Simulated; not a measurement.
**C2H9BO: nudged elastic band (part 2 of 2)**

Continued. System: C2H9BO. Method: RKS PBE-D4/6-31G*. It belongs to a series of runs on one base structure; here: band between the two ends.

Geometry of the input (Å):
```
B  0.2314  -0.1745  0.2193
C  -0.3365  0.0795  1.7024
H  -1.3796  -0.2497  1.8761
H  0.2888  -0.3548  2.5102
H  -0.3324  1.1713  1.8837
H  1.3983  0.1368  0.0474
H  -0.5102  0.1140  -0.7049
O  0.3648  -1.8635  -0.0003
C  -0.8920  -2.5924  0.0081
H  -0.6854  -3.6612  -0.1563
H  -1.4382  -2.4327  0.9515
H  -1.4703  -2.1780  -0.8277
H  0.9127  -2.1726  0.7537
```

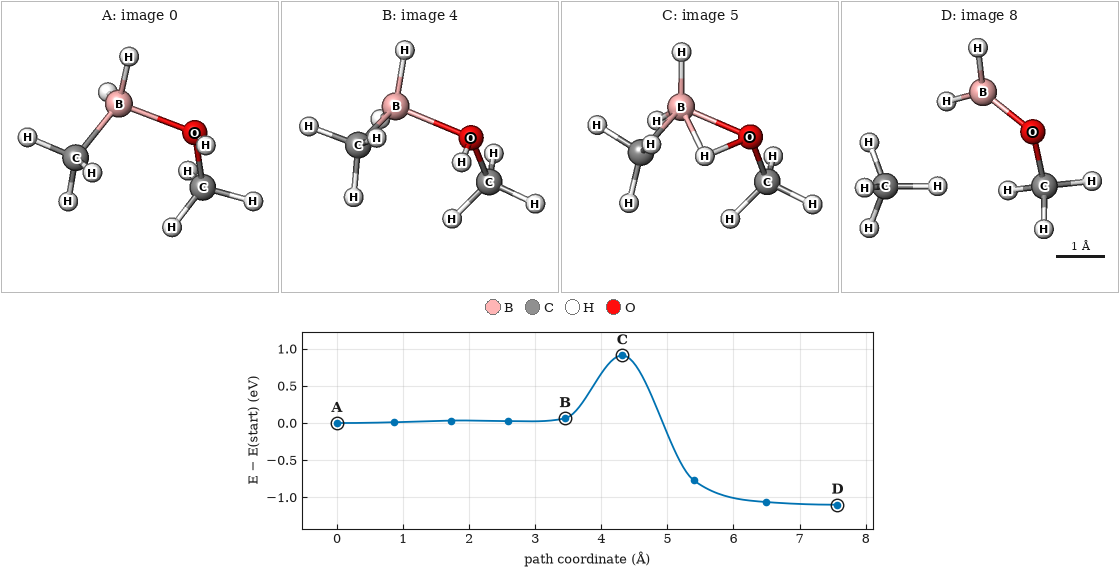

**Figure 1.** Images of the last band (counted from 0; ball-and-stick, seen at a tilt) above the energy along the path; the line is a cubic interpolation that uses the forces. The highest image is number 5, 0.911 eV above the start and 2.010 eV above the end (the climbing image); the end lies 1.099 eV below the start. The path is 7.57 Å long. The band converged in 24 iterations.

```
Total energy: -4935.90444263 eV, -181.3911425906 hartree
Atom 0 at     0.200670    -0.376285     0.157355 Å, force    -0.000902     0.001447    -0.003434 eV/Å
Atom 1 at    -0.126272    -0.030660     1.880086 Å, force    -0.004898     0.000192     0.005353 eV/Å
Atom 2 at    -1.114478    -0.252275     2.320138 Å, force     0.001511     0.000274    -0.001240 eV/Å
Atom 3 at     0.664942    -0.166662     2.637715 Å, force     0.000356     0.000348     0.000111 eV/Å
Atom 4 at    -0.131520     1.045323     1.633807 Å, force     0.002021    -0.000351    -0.000713 eV/Å
Atom 5 at     1.276950     0.099488    -0.108738 Å, force     0.000055    -0.000822     0.000378 eV/Å
Atom 6 at    -0.775831    -0.026374    -0.464980 Å, force     0.000287    -0.000203     0.000641 eV/Å
Atom 7 at     0.316259    -1.960081     0.246367 Å, force    -0.002377    -0.002213    -0.001618 eV/Å
Atom 8 at    -0.836087    -2.666985    -0.231538 Å, force     0.000989     0.002127     0.000772 eV/Å
Atom 9 at    -0.708727    -3.734230     0.013054 Å, force     0.001360    -0.000313     0.000754 eV/Å
Atom 10 at    -1.770965    -2.292965     0.228672 Å, force    -0.000146     0.000228    -0.000367 eV/Å
Atom 11 at    -0.913607    -2.543808    -1.325595 Å, force     0.000068    -0.000501    -0.000401 eV/Å
Atom 12 at     0.070266    -1.272183     1.276959 Å, force     0.001678    -0.000211    -0.000238 eV/Å
Dipole moment:    -0.310932    -0.165227     0.260715 e Å
this run last wrote the band of iteration 24 to [file]
```

The last band as extended XYZ (Å, eV, eV/Å)
```
13
Properties=species:S:1:pos:R:3:forces:R:3 image=0 energy=-4936.81516
B     0.2314   -0.1745    0.2193    0.0009   0.0210  -0.0076
C    -0.3365    0.0795    1.7024    0.0004  -0.0227   0.0040
H    -1.3796   -0.2497    1.8761    0.0042   0.0027  -0.0033
H     0.2888   -0.3548    2.5102   -0.0023   0.0050  -0.0013
H    -0.3324    1.1713    1.8837    0.0018  -0.0004  -0.0032
H     1.3983    0.1368    0.0474   -0.0042  -0.0080   0.0007
H    -0.5102    0.1140   -0.7049    0.0018  -0.0066   0.0016
O     0.3648   -1.8635   -0.0003   -0.0042   0.0034   0.0234
C    -0.8920   -2.5924    0.0081   -0.0048   0.0195   0.0054
H    -0.6854   -3.6612   -0.1563   -0.0005  -0.0087  -0.0044
H    -1.4382   -2.4327    0.9515    0.0088  -0.0030  -0.0017
H    -1.4703   -2.1780   -0.8277    0.0081  -0.0049  -0.0001
H     0.9127   -2.1726    0.7537   -0.0099   0.0026  -0.0138
13
Properties=species:S:1:pos:R:3:forces:R:3 image=1 energy=-4936.80460
B     0.1786   -0.1812    0.2343    0.0022  -0.0001  -0.0013
C    -0.2407    0.1051    1.7606   -0.0030  -0.0023  -0.0016
H    -1.2155   -0.3197    2.0725   -0.0048  -0.0020  -0.0058
H     0.5175   -0.2153    2.5057   -0.0061  -0.0036   0.0008
H    -0.3335    1.1997    1.8938   -0.0028  -0.0020  -0.0005
H     1.2987    0.1760   -0.0810    0.0042   0.0004   0.0038
H    -0.6751    0.0213   -0.6124    0.0055   0.0022  -0.0045
O     0.3539   -1.8865    0.1184    0.0022   0.0014  -0.0036
C    -0.8876   -2.6076   -0.1011   -0.0011   0.0022   0.0033
H    -0.6923   -3.6889   -0.0231   -0.0005   0.0013   0.0014
H    -1.6607   -2.2906    0.6176    0.0035   0.0014   0.0101
H    -1.2004   -2.3484   -1.1199   -0.0086   0.0022   0.0051
H     0.7086   -2.1414    0.9979    0.0092  -0.0011  -0.0071
13
Properties=species:S:1:pos:R:3:forces:R:3 image=2 energy=-4936.78157
B     0.1201   -0.2056    0.2642    0.0026  -0.0031  -0.0019
C    -0.1405    0.1956    1.7994   -0.0032  -0.0010  -0.0005
H    -1.0779   -0.2083    2.2325   -0.0027  -0.0018  -0.0036
H     0.6913   -0.0685    2.4850   -0.0035  -0.0018   0.0012
H    -0.2306    1.2965    1.8631   -0.0017  -0.0011   0.0002
H     1.1933    0.1224   -0.2035    0.0030   0.0017   0.0020
H    -0.8265   -0.0688   -0.4930    0.0034   0.0011  -0.0033
O     0.2818   -1.9291    0.3080    0.0019   0.0035  -0.0008
C    -0.8557   -2.6678   -0.2063   -0.0019   0.0015   0.0011
H    -0.6944   -3.7433   -0.0281   -0.0007   0.0006   0.0013
H    -1.7944   -2.3228    0.2576    0.0010   0.0016   0.0063
H    -0.8817   -2.4612   -1.2833   -0.0059   0.0003   0.0017
H     0.3668   -2.1167    1.2677    0.0076  -0.0015  -0.0039
13
Properties=species:S:1:pos:R:3:forces:R:3 image=3 energy=-4936.78880
B     0.1061   -0.2659    0.3104   -0.0049  -0.0027   0.0034
C    -0.0236    0.2869    1.8140    0.0028   0.0061   0.0010
H    -0.9701    0.0037    2.3208    0.0062   0.0054   0.0063
H     0.8162    0.0028    2.4786    0.0072   0.0058  -0.0014
H    -0.0247    1.3925    1.7865    0.0052   0.0049  -0.0006
H     1.1702   -0.0885   -0.2506   -0.0063  -0.0038  -0.0053
H    -0.8743   -0.0948   -0.3986   -0.0070  -0.0022   0.0075
O     0.1046   -1.9773    0.5326   -0.0078   0.0010   0.0091
C    -0.8384   -2.7108   -0.2891    0.0036  -0.0006  -0.0056
H    -0.7676   -3.7829   -0.0449    0.0020  -0.0031  -0.0039
H    -1.8631   -2.3319   -0.1433   -0.0008  -0.0030  -0.0129
H    -0.5295   -2.5355   -1.3271    0.0110   0.0005  -0.0010
H    -0.1543   -2.0761    1.4740   -0.0113  -0.0085   0.0034
13
Properties=species:S:1:pos:R:3:forces:R:3 image=4 energy=-4936.75068
B     0.1811   -0.2385    0.2348   -0.0159   0.0630   0.0297
C    -0.1322    0.1814    1.7616   -0.0049   0.0757  -0.0345
H    -1.1101   -0.1597    2.1618    0.0068   0.0130  -0.0489
H     0.6495   -0.1036    2.4986    0.0013   0.0113  -0.0539
H    -0.1656    1.2844    1.7881   -0.0233   0.0892   0.0877
H     1.2896    0.0457   -0.1732   -0.0089  -0.0003  -0.0256
H    -0.7266   -0.0594   -0.5583    0.0037  -0.0050  -0.0221
O     0.2652   -1.9510    0.3545   -0.0219   0.0133   0.0323
C    -0.8763   -2.6742   -0.1754   -0.0083   0.0051   0.0082
H    -0.7707   -3.7403    0.0818   -0.0064   0.0011   0.0023
H    -1.8193   -2.2608    0.2176   -0.0139   0.0056  -0.0086
H    -0.8436   -2.5408   -1.2640    0.0265   0.0163   0.0124
H     0.2106   -1.9609    1.3354    0.0652  -0.2884   0.0211
13
Properties=species:S:1:pos:R:3:forces:R:3 image=5 energy=-4935.90442
B     0.2007   -0.3763    0.1574   -0.0009   0.0014  -0.0034
C    -0.1263   -0.0307    1.8801   -0.0049   0.0002   0.0054
H    -1.1145   -0.2523    2.3201    0.0015   0.0003  -0.0012
H     0.6649   -0.1667    2.6377    0.0004   0.0003   0.0001
H    -0.1315    1.0453    1.6338    0.0020  -0.0004  -0.0007
H     1.2770    0.0995   -0.1087    0.0001  -0.0008   0.0004
H    -0.7758   -0.0264   -0.4650    0.0003  -0.0002   0.0006
O     0.3163   -1.9601    0.2464   -0.0024  -0.0022  -0.0016
C    -0.8361   -2.6670   -0.2315    0.0010   0.0021   0.0008
H    -0.7087   -3.7342    0.0131    0.0014  -0.0003   0.0008
H    -1.7710   -2.2930    0.2287   -0.0001   0.0002  -0.0004
H    -0.9136   -2.5438   -1.3256    0.0001  -0.0005  -0.0004
H     0.0703   -1.2722    1.2770    0.0017  -0.0002  -0.0002
13
Properties=species:S:1:pos:R:3:forces:R:3 image=6 energy=-4937.58871
B     0.2878   -0.5649   -0.2917    0.0716  -0.1385  -0.3166
C    -0.1555   -0.0613    2.2205   -0.0321  -0.0092   0.2304
H    -1.1543   -0.1723    2.6609   -0.0467   0.0774   0.2199
H     0.6368   -0.0568    2.9791   -0.0431   0.0957   0.2418
H    -0.1128    0.8782    1.6477    0.0074  -0.1073  -0.0124
H     1.3232    0.0451   -0.2117    0.0463  -0.0527  -0.0648
H    -0.7682   -0.0231   -0.5372    0.0234  -0.0080  -0.0690
O     0.3661   -1.9300   -0.2090    0.0243   0.0089  -0.3038
C    -0.8438   -2.6837   -0.3624    0.0127  -0.0139  -0.0811
H    -0.6514   -3.7183   -0.0372    0.0399   0.0054  -0.0107
H    -1.6736   -2.2635    0.2366    0.0682   0.0222   0.0003
H    -1.1322   -2.6793   -1.4245   -0.1347  -0.1145  -0.0622
H     0.0295   -0.9476    1.5922   -0.0372   0.2344   0.2282
13
Properties=species:S:1:pos:R:3:forces:R:3 image=7 energy=-4937.87811
B     0.2746   -0.5645   -0.5925    0.0059   0.0000  -0.0176
C    -0.1199   -0.0560    2.5197    0.0030   0.0029   0.0260
H    -1.1456   -0.1407    2.9088   -0.0015   0.0029   0.0151
H     0.5855    0.0898    3.3510   -0.0072   0.0109   0.0273
H    -0.0595    0.8030    1.8342    0.0029  -0.0060   0.0110
H     1.3359    0.0067   -0.6292    0.0006  -0.0028  -0.0268
H    -0.7919    0.0115   -0.6167   -0.0001   0.0018  -0.0102
O     0.3291   -1.9177   -0.5341   -0.0249  -0.0081  -0.0339
C    -0.8735   -2.6977   -0.4950    0.0158   0.0045  -0.0049
H    -0.6772   -3.5957    0.1123   -0.0004   0.0088   0.0138
H    -1.7119   -2.1283   -0.0572   -0.0038   0.0103  -0.0215
H    -1.1401   -3.0106   -1.5185    0.0031  -0.0258  -0.0068
H     0.1464   -0.9773    1.9804    0.0067   0.0006   0.0285
13
Properties=species:S:1:pos:R:3:forces:R:3 image=8 energy=-4937.91431
B     0.2246   -0.5190   -0.7282   -0.0020   0.0039  -0.0082
C    -0.0402   -0.1268    2.6643    0.0030  -0.0048   0.0017
H    -1.0721   -0.3156    2.9977    0.0057  -0.0024  -0.0044
H     0.5859    0.1314    3.5319   -0.0046  -0.0062  -0.0065
H    -0.0342    0.7107    1.9495   -0.0030  -0.0036   0.0016
H     1.2906    0.0452   -0.7595   -0.0117  -0.0116   0.0017
H    -0.8379    0.0595   -0.8215    0.0006  -0.0055   0.0010
O     0.2675   -1.8653   -0.5936    0.0128  -0.0038  -0.0068
C    -0.9249   -2.6550   -0.5486   -0.0060   0.0188   0.0069
H    -0.9392   -3.2131    0.4030   -0.0069   0.0096  -0.0138
H    -1.8310   -2.0263   -0.6245    0.0187  -0.0176  -0.0005
H    -0.9008   -3.3761   -1.3836   -0.0030   0.0136   0.0201
H     0.3634   -1.0272    2.1764   -0.0036   0.0096   0.0070
```

Key numbers

```tsv
quantity	value
outcome	converged
highest image above the start	0.911 eV
highest image above the end	2.010 eV
hardware	1 thread of Arm Neoverse V2, 24 GiB of memory available, shared host
wall time	6 min
peak memory	0.12 GiB
```

Remarks

Whether the highest image is a saddle point, and of what order, was not checked.
